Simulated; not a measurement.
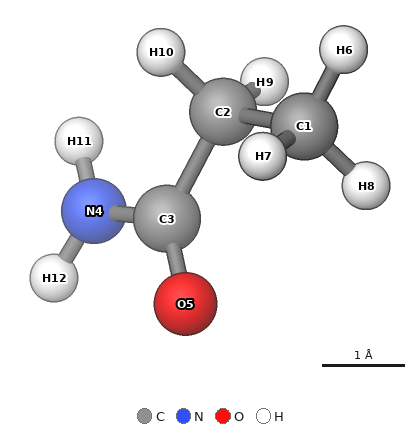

Fig. 1: The structure as given in the input (ball-and-stick view, seen at a tilt; atoms are numbered from 1 in the order of the input).

**Geometry relaxation, with input and output: C$_{3}$H$_{7}$NO (charge +1)**

C$_{3}$H$_{7}$NO (propionamide), charge +1, multiplicity 2, computed with HF/3-21G, UHF.

The geometry was optimised with HF/3-21G. Figures and captions count atoms from 1; the log counts them from 0 in places.

### Log
```
The last accepted step is kept in runs//last_step.txt (removed where the run ends without a failure and the disk answers)
Functional definition: HF
  name "HF"
  exchange = exact_x
  correlation = 0
801 factors; integrals over basis functions are off by at most 4.9e-4 eV
mean field evaluation 1: about -6668.3294 eV, gradient 3.5e1 eV
mean field evaluation 2: about -6668.5829 eV, gradient 3.5e1 eV
mean field evaluation 4: about -6674.8561 eV, gradient 4.6e0 eV
mean field evaluation 8: about -6675.6148 eV, gradient 7.9e-1 eV
mean field evaluation 16: about -6675.6455 eV, gradient 2.4e-5 eV
mean field evaluation 32: about -6675.5993 eV, gradient 3.0e-1 eV
mean field evaluation 64: about -6675.6105 eV, gradient 3.9e0 eV
mean field evaluation 96: about -6675.6478 eV, gradient 1.5e0 eV
mean field evaluation 128: about -6675.6390 eV, gradient 1.3e-1 eV
mean field -6676.08277350 eV, -245.3415167148 hartree, gradient 3.1e-6 eV, S^2 0.761674; 4 other end points of the search recorded, 0 dependent functions left out
the calculation of the forces begins
reference -6676.08277350 eV, -245.3415167148 hartree; 20, 19 occupied and 39, 40 virtual orbitals, 801 factors
relax step   1: F+E_penalty+E_count = -6676.08277350 eV  Δ(F+E_penalty+E_count) = +0.000e0 eV  max|allowed force component| = 7.611e0 eV/Å  Δτ_max = 0.0000 Å  (269 SCF iters, accepted)
these checks for a lower state are left out or cut short: starts, cluster_reference, orbital_swaps, neighbouring_geometries, increment
801 factors; integrals over basis functions are off by at most 4.9e-4 eV
mean field evaluation 160: about -6676.1714 eV, gradient 1.4e-1 eV
mean field -6676.44289869 eV, -245.3547510714 hartree, gradient 2.3e-5 eV, S^2 0.759644; 1 other end points of the search recorded, 0 dependent functions left out
the calculation of the forces begins
reference -6676.44289869 eV, -245.3547510714 hartree; 20, 19 occupied and 39, 40 virtual orbitals, 801 factors
relax step   2: F+E_penalty+E_count = -6676.44289869 eV  Δ(F+E_penalty+E_count) = -3.601e-1 eV  max|allowed force component| = 3.073e0 eV/Å  Δτ_max = 0.0691 Å  (101 SCF iters, accepted)
these checks for a lower state are left out or cut short: starts, cluster_reference, orbital_swaps, neighbouring_geometries, increment
801 factors; integrals over basis functions are off by at most 4.9e-4 eV
mean field -6676.53321347 eV, -245.3580700782 hartree, gradient 1.7e-5 eV, S^2 0.758243; 0 other end points of the search recorded, 0 dependent functions left out
the calculation of the forces begins
reference -6676.53321347 eV, -245.3580700782 hartree; 20, 19 occupied and 39, 40 virtual orbitals, 801 factors
relax step   3: F+E_penalty+E_count = -6676.53321347 eV  Δ(F+E_penalty+E_count) = -9.031e-2 eV  max|allowed force component| = 4.777e-1 eV/Å  Δτ_max = 0.0522 Å  (59 SCF iters, accepted)
these checks for a lower state are left out or cut short: starts, cluster_reference, orbital_swaps, neighbouring_geometries, increment
801 factors; integrals over basis functions are off by at most 4.9e-4 eV
mean field evaluation 192: about -6676.5409 eV, gradient 1.4e-4 eV
mean field -6676.54085247 eV, -245.3583508065 hartree, gradient 2.4e-5 eV, S^2 0.758248; 0 other end points of the search recorded, 0 dependent functions left out
the calculation of the forces begins
reference -6676.54085247 eV, -245.3583508065 hartree; 20, 19 occupied and 39, 40 virtual orbitals, 801 factors
relax step   4: F+E_penalty+E_count = -6676.54085247 eV  Δ(F+E_penalty+E_count) = -7.639e-3 eV  max|allowed force component| = 1.353e-1 eV/Å  Δτ_max = 0.0302 Å  (64 SCF iters, accepted)
these checks for a lower state are left out or cut short: starts, cluster_reference, orbital_swaps, neighbouring_geometries, increment
801 factors; integrals over basis functions are off by at most 4.9e-4 eV
mean field -6676.54211455 eV, -245.3583971869 hartree, gradient 1.6e-5 eV, S^2 0.758196; 0 other end points of the search recorded, 0 dependent functions left out
the calculation of the forces begins
reference -6676.54211455 eV, -245.3583971869 hartree; 20, 19 occupied and 39, 40 virtual orbitals, 801 factors
relax step   5: F+E_penalty+E_count = -6676.54211455 eV  Δ(F+E_penalty+E_count) = -1.262e-3 eV  max|allowed force component| = 6.784e-2 eV/Å  Δτ_max = 0.0087 Å  (50 SCF iters, accepted)
these checks for a lower state are left out or cut short: starts, cluster_reference, orbital_swaps, neighbouring_geometries, increment
801 factors; integrals over basis functions are off by at most 4.9e-4 eV
mean field -6676.54198981 eV, -245.3583926028 hartree, gradient 2.9e-5 eV, S^2 0.758152; 0 other end points of the search recorded, 0 dependent functions left out
the calculation of the forces begins
reference -6676.54198981 eV, -245.3583926028 hartree; 20, 19 occupied and 39, 40 virtual orbitals, 801 factors
relax step   6: F+E_penalty+E_count = -6676.54198981 eV  Δ(F+E_penalty+E_count) = +1.247e-4 eV  max|allowed force component| = 7.092e-2 eV/Å  Δτ_max = 0.0082 Å  (50 SCF iters, rejected (line search))
these checks for a lower state are left out or cut short: starts, cluster_reference, orbital_swaps, neighbouring_geometries, increment
801 factors; integrals over basis functions are off by at most 4.9e-4 eV
mean field -6676.54242824 eV, -245.3584087148 hartree, gradient 2.8e-5 eV, S^2 0.758157; 0 other end points of the search recorded, 0 dependent functions left out
the calculation of the forces begins
reference -6676.54242824 eV, -245.3584087148 hartree; 20, 19 occupied and 39, 40 virtual orbitals, 801 factors
relax step   7: F+E_penalty+E_count = -6676.54242824 eV  Δ(F+E_penalty+E_count) = -3.137e-4 eV  max|allowed force component| = 1.660e-2 eV/Å  Δτ_max = 0.0040 Å  (54 SCF iters, accepted)
these checks for a lower state are left out or cut short: starts, cluster_reference, orbital_swaps, neighbouring_geometries, increment
801 factors; integrals over basis functions are off by at most 4.9e-4 eV
mean field -6676.54244651 eV, -245.3584093861 hartree, gradient 1.2e-5 eV, S^2 0.758154; 0 other end points of the search recorded, 0 dependent functions left out
the calculation of the forces begins
reference -6676.54244651 eV, -245.3584093861 hartree; 20, 19 occupied and 39, 40 virtual orbitals, 801 factors
relax step   8: F+E_penalty+E_count = -6676.54244651 eV  Δ(F+E_penalty+E_count) = -1.827e-5 eV  max|allowed force component| = 6.376e-3 eV/Å  Δτ_max = 0.0017 Å  (47 SCF iters, accepted)
801 factors; integrals over basis functions are off by at most 4.9e-4 eV
mean field evaluation 224: about -6674.8410 eV, gradient 5.7e0 eV
mean field evaluation 256: about -6676.4356 eV, gradient 5.6e-1 eV
mean field evaluation 288: about -6675.8840 eV, gradient 2.3e0 eV
mean field evaluation 320: about -6665.7193 eV, gradient 1.6e1 eV
mean field evaluation 352: about -6675.9463 eV, gradient 9.4e-5 eV
```

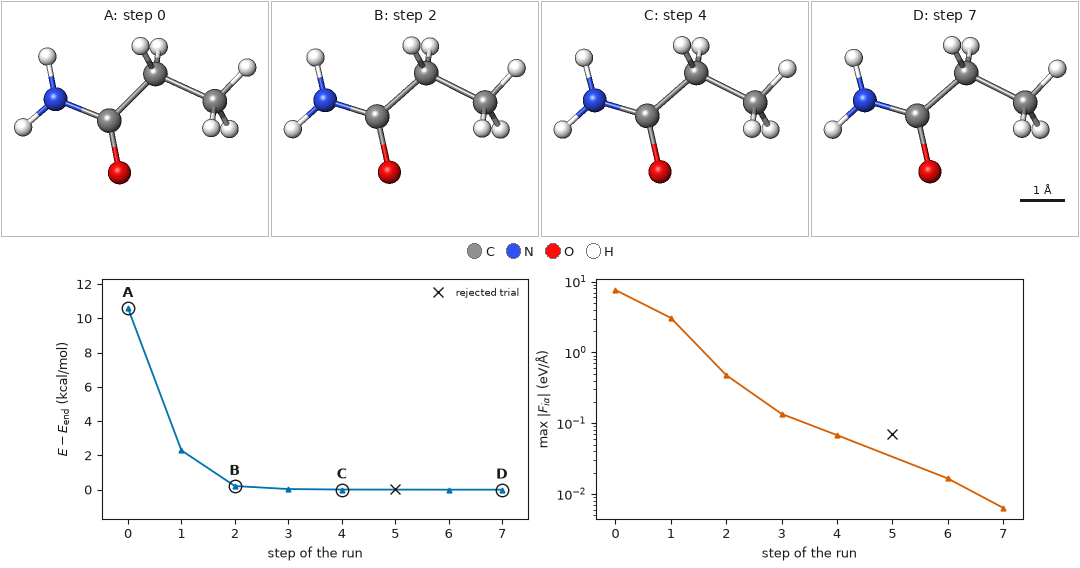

Fig. 2: Frames of the relaxation (ball-and-stick view, seen at a tilt) above the curves, on which the letters mark them (the first geometry is step 0 here and step 1 in the log).

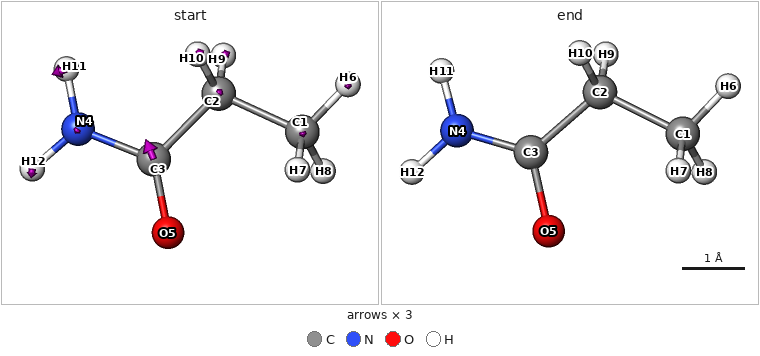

Fig. 3: Before (left) and after (right) the relaxation, at one scale (ball-and-stick view, seen at a tilt). The pink arrows give the displacements, magnified 3 times. The largest move after the best rigid fit is that of C3, 0.12 Å. By element the largest moves are C 0.12 Å, H 0.09 Å, N 0.03 Å, O 0.03 Å. Among the contacts that change: C3–O5 1.216 → 1.314 Å, C3–N4 1.359 → 1.287 Å, C1–C2 1.532 → 1.544 Å, N4–H11 0.995 → 1.006 Å. Among the angles that change: C2–C3–N4 114.3° → 123.7°, C2–C3–O5 123.1° → 117.2°, C3–N4–H12 118.7° → 122.4°. The energy falls by 10.6 kcal/mol in 7 geometry steps. The largest force component goes from 7.6 to 0.0064 eV/Å. The line search rejected the trial step at point 5 (counted from 0) and went back. (Atoms are counted from 1 in the order of the input.)

```
mean field -6676.54244651 eV, -245.3584093861 hartree, gradient 1.2e-5 eV, S^2 0.758154; 4 other end points of the search recorded, 0 dependent functions left out
the calculation of the forces begins
reference -6676.54244651 eV, -245.3584093861 hartree; 20, 19 occupied and 39, 40 virtual orbitals, 801 factors
Total energy: -6676.54244651 eV, -245.3584093861 hartree
Atom 0 at    -0.408844     1.645342    -0.230292 Å, force    -0.000776     0.000554     0.002607 eV/Å
Atom 1 at    -0.211654     0.312064     0.522462 Å, force    -0.003970     0.003214     0.001812 eV/Å
Atom 2 at     0.310175    -0.804281    -0.350798 Å, force     0.006376    -0.002960     0.003655 eV/Å
Atom 3 at     0.543143    -1.995620     0.076140 Å, force    -0.003034    -0.000676     0.005807 eV/Å
Atom 4 at     0.533521    -0.522905    -1.615130 Å, force    -0.000330    -0.001677    -0.003530 eV/Å
Atom 5 at    -0.781942     2.377928     0.471571 Å, force    -0.000015     0.000903    -0.001087 eV/Å
Atom 6 at     0.524212     2.013185    -0.635378 Å, force     0.001039     0.000180    -0.000159 eV/Å
Atom 7 at    -1.132052     1.546262    -1.028503 Å, force    -0.000909    -0.000291    -0.000669 eV/Å
Atom 8 at    -1.151149    -0.033657     0.942872 Å, force     0.000623    -0.000262    -0.000961 eV/Å
Atom 9 at     0.499232     0.431587     1.334458 Å, force     0.000644    -0.001529    -0.002133 eV/Å
Atom 10 at     0.383450    -2.244578     1.037158 Å, force    -0.000140    -0.000052     0.000550 eV/Å
Atom 11 at     0.891898    -2.725327    -0.524559 Å, force     0.000491     0.002597    -0.005890 eV/Å
Dipole moment:     0.085645    -0.743274     0.517119 e Å
```

### Trajectory as extended XYZ (Å, eV, eV/Å), 8 frames, from step=1 to step=8
```
12
Properties=species:S:1:pos:R:3:forces:R:3 step=1 energy=-6676.08277
C    -0.4138    1.6376   -0.2000   -0.0085   0.2237  -0.2294
C    -0.2009    0.2919    0.5014   -0.2179   0.9261  -0.1752
C     0.3244   -0.7597   -0.4627   -0.7007  -3.9666   7.6106
N     0.5328   -1.9787    0.0999   -0.0613   2.4841  -2.6711
O     0.5412   -0.5332   -1.6379    0.8361   0.8880  -4.5497
H    -0.7884    2.3754    0.4990    0.0488  -0.1132  -0.0704
H     0.5167    1.9932   -0.6212    0.0390   0.1843   0.0954
H    -1.1214    1.5310   -1.0111   -0.1614   0.1278   0.0480
H    -1.1320   -0.0694    0.9275    0.0408  -0.2213  -0.2366
H     0.5089    0.3932    1.3168    0.1773  -0.1823  -0.2031
H     0.3549   -2.1624    1.0612   -0.1274   0.1491   0.3589
H     0.8774   -2.7188   -0.4729    0.1352  -0.4999   0.0227
12
Properties=species:S:1:pos:R:3:forces:R:3 step=2 energy=-6676.44290
C    -0.4198    1.6667   -0.2095    0.0692  -0.0220  -0.2660
C    -0.2017    0.3083    0.4851    0.0352  -0.0249  -0.1161
C     0.3258   -0.8070   -0.4123   -0.3010  -1.5426   3.0733
N     0.5395   -2.0027    0.1000   -0.1221   1.4231  -1.1624
O     0.5523   -0.5756   -1.6338    0.3534   0.4165  -1.9704
H    -0.7925    2.3773    0.5149    0.0036  -0.0649   0.0624
H     0.5047    2.0596   -0.6154   -0.0201  -0.0332   0.0453
H    -1.1478    1.5934   -1.0085    0.0129  -0.0240   0.0535
H    -1.1302   -0.0740    0.8966   -0.0250   0.0693   0.0267
H     0.5227    0.3920    1.2889   -0.0266   0.0688   0.0265
H     0.3606   -2.1874    1.0670   -0.0145  -0.0596   0.1307
H     0.8864   -2.7506   -0.4729    0.0349  -0.2065   0.0966
12
Properties=species:S:1:pos:R:3:forces:R:3 step=3 energy=-6676.53321
C    -0.4083    1.6426   -0.2290   -0.0502   0.0729   0.1236
C    -0.2110    0.3109    0.5209    0.1272  -0.1886  -0.3163
C     0.3153   -0.8078   -0.3681   -0.2220   0.4777   0.3807
N     0.5406   -1.9868    0.0767    0.0842  -0.3620   0.0692
O     0.5390   -0.5348   -1.6261    0.0337   0.0982  -0.2601
H    -0.7813    2.3624    0.4866   -0.0033   0.0749  -0.0748
H     0.5243    2.0182   -0.6307   -0.0372  -0.0266   0.0099
H    -1.1361    1.5500   -1.0252    0.0374  -0.0054   0.0277
H    -1.1490   -0.0452    0.9359    0.0106   0.0317   0.0000
H     0.5061    0.4212    1.3287   -0.0235   0.0217  -0.0085
H     0.3712   -2.2055    1.0436    0.0463  -0.1341  -0.0357
H     0.8892   -2.7254   -0.5133   -0.0032  -0.0606   0.0843
12
Properties=species:S:1:pos:R:3:forces:R:3 step=4 energy=-6676.54085
C    -0.4106    1.6481   -0.2261    0.0144  -0.0004  -0.0600
C    -0.2115    0.3132    0.5202    0.0444  -0.1114  -0.0473
C     0.3135   -0.8090   -0.3577   -0.0417   0.1107   0.0260
N     0.5443   -1.9994    0.0763   -0.0315   0.1353  -0.0223
O     0.5359   -0.5264   -1.6231   -0.0095  -0.0445   0.0976
H    -0.7841    2.3815    0.4756    0.0086  -0.0363   0.0070
H     0.5227    2.0162   -0.6306   -0.0071   0.0108  -0.0100
H    -1.1340    1.5490   -1.0242    0.0042   0.0139  -0.0072
H    -1.1509   -0.0354    0.9378    0.0074  -0.0101   0.0144
H     0.5018    0.4305    1.3301   -0.0070  -0.0133   0.0116
H     0.3801   -2.2342    1.0404    0.0209  -0.0543  -0.0235
H     0.8926   -2.7342   -0.5186   -0.0030  -0.0004   0.0137
12
Properties=species:S:1:pos:R:3:forces:R:3 step=5 energy=-6676.54212
C    -0.4090    1.6456   -0.2296   -0.0067   0.0173   0.0073
C    -0.2119    0.3125    0.5228    0.0272  -0.0622  -0.0493
C     0.3110   -0.8056   -0.3527   -0.0034   0.0362  -0.0088
N     0.5436   -1.9969    0.0760   -0.0208   0.0678   0.0020
O     0.5331   -0.5208   -1.6171   -0.0007  -0.0362   0.0403
H    -0.7823    2.3786    0.4720    0.0022  -0.0074  -0.0004
H     0.5237    2.0142   -0.6346    0.0044  -0.0048   0.0005
H    -1.1322    1.5474   -1.0279   -0.0012  -0.0063  -0.0008
H    -1.1509   -0.0361    0.9413   -0.0046   0.0120   0.0118
H     0.5008    0.4294    1.3333   -0.0069   0.0105   0.0105
H     0.3819   -2.2393    1.0385    0.0118  -0.0310  -0.0130
H     0.8923   -2.7288   -0.5221   -0.0012   0.0039  -0.0002
12
Properties=species:S:1:pos:R:3:forces:R:3 step=6 energy=-6676.54199 accepted=F
C    -0.4092    1.6460   -0.2302   -0.0083   0.0160   0.0242
C    -0.2105    0.3114    0.5185   -0.0166   0.0182   0.0540
C     0.3113   -0.8057   -0.3523    0.0042  -0.0072  -0.0113
N     0.5431   -1.9963    0.0768   -0.0098   0.0261   0.0114
O     0.5356   -0.5277   -1.6171   -0.0010   0.0114  -0.0087
H    -0.7822    2.3731    0.4780    0.0028   0.0093  -0.0224
H     0.5219    2.0178   -0.6345    0.0254   0.0031  -0.0048
H    -1.1331    1.5514   -1.0273   -0.0200  -0.0106  -0.0165
H    -1.1516   -0.0319    0.9394    0.0343  -0.0117  -0.0085
H     0.5003    0.4340    1.3312   -0.0178  -0.0261  -0.0213
H     0.3832   -2.2439    1.0367   -0.0170  -0.0004   0.0709
H     0.8913   -2.7282   -0.5193    0.0238  -0.0280  -0.0669
12
Properties=species:S:1:pos:R:3:forces:R:3 step=7 energy=-6676.54243
C    -0.4089    1.6454   -0.2301   -0.0013   0.0005   0.0054
C    -0.2115    0.3118    0.5220    0.0001   0.0021   0.0062
C     0.3107   -0.8044   -0.3512   -0.0051   0.0093  -0.0072
N     0.5432   -1.9955    0.0761   -0.0014  -0.0048   0.0166
O     0.5334   -0.5227   -1.6155    0.0037  -0.0045  -0.0051
H    -0.7821    2.3779    0.4720    0.0010  -0.0024  -0.0015
H     0.5240    2.0135   -0.6350    0.0030   0.0011  -0.0017
H    -1.1321    1.5466   -1.0282   -0.0023  -0.0004  -0.0031
H    -1.1510   -0.0344    0.9422    0.0021   0.0015  -0.0002
H     0.4996    0.4310    1.3339   -0.0028   0.0009  -0.0007
H     0.3831   -2.2430    1.0374    0.0011  -0.0059   0.0024
H     0.8916   -2.7262   -0.5235    0.0019   0.0026  -0.0110
12
Properties=species:S:1:pos:R:3:forces:R:3 step=8 energy=-6676.54245
C    -0.4088    1.6453   -0.2303   -0.0008   0.0006   0.0026
C    -0.2117    0.3121    0.5225   -0.0040   0.0032   0.0018
C     0.3102   -0.8043   -0.3508    0.0064  -0.0030   0.0037
N     0.5431   -1.9956    0.0761   -0.0030  -0.0007   0.0058
O     0.5335   -0.5229   -1.6151   -0.0003  -0.0017  -0.0035
H    -0.7819    2.3779    0.4716    0.0000   0.0009  -0.0011
H     0.5242    2.0132   -0.6354    0.0010   0.0002  -0.0002
H    -1.1321    1.5463   -1.0285   -0.0009  -0.0003  -0.0007
H    -1.1511   -0.0337    0.9429    0.0006  -0.0003  -0.0010
H     0.4992    0.4316    1.3345    0.0006  -0.0015  -0.0021
H     0.3835   -2.2446    1.0372   -0.0001  -0.0001   0.0006
H     0.8919   -2.7253   -0.5246    0.0005   0.0026  -0.0059
```

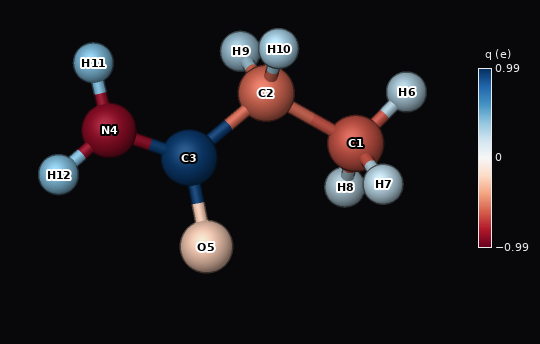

Fig. 4: Mulliken charges, as the colour of each atom (ball-and-stick view, seen at a tilt; atoms are numbered from 1 in the order of the input). By element: C −0.61 to +0.95, N −0.89, O −0.25 and H +0.26 to +0.45 e.

This output came from the following input.

### Input file
```yaml
basis:
  gaussian:
    orbitals: 3-21G.json
crystal:
  periodic: [false, false, false]
  atoms:
    - {symbol: C, position_ang: [-0.413801, 1.637552, -0.200036]}
    - {symbol: C, position_ang: [-0.200941, 0.291909, 0.501368]}
    - {symbol: C, position_ang: [0.324445, -0.759713, -0.462695]}
    - {symbol: N, position_ang: [0.532788, -1.978724, 0.099947]}
    - {symbol: O, position_ang: [0.541220, -0.533232, -1.637868]}
    - {symbol: H, position_ang: [-0.788406, 2.375413, 0.499040]}
    - {symbol: H, position_ang: [0.516745, 1.993243, -0.621234]}
    - {symbol: H, position_ang: [-1.121368, 1.530961, -1.011102]}
    - {symbol: H, position_ang: [-1.132018, -0.069403, 0.927525]}
    - {symbol: H, position_ang: [0.508943, 0.393220, 1.316775]}
    - {symbol: H, position_ang: [0.354934, -2.162440, 1.061222]}
    - {symbol: H, position_ang: [0.877448, -2.718787, -0.472942]}
total_charge: 1
magnetization:
  spin_polarized: true
  initial_magnetization: 1
hamiltonian:
  xc: hf
relax: {}
```

Launch command:
```bash
dft run molecule.yaml --threads 1 --pin off --max-ram 3480MiB --events-out events.jsonl --progress --plain --runs-dir runs
```

### Key numbers

```json
{"quantity": "outcome", "value": "converged"}
{"quantity": "total energy", "value": "−245.358409 hartree"}
{"quantity": "basis functions", "value": "59"}
{"quantity": "largest force", "value": "0.008 eV/Å"}
{"quantity": "⟨S²⟩", "value": "0.758"}
{"quantity": "SCF solution under orbital rotations", "value": "stable"}
{"quantity": "hardware", "value": "1 thread of Arm Neoverse V2, 24 GiB of memory available, shared host"}
{"quantity": "wall time", "value": "14 s"}
{"quantity": "peak memory", "value": "0.15 GiB"}
```
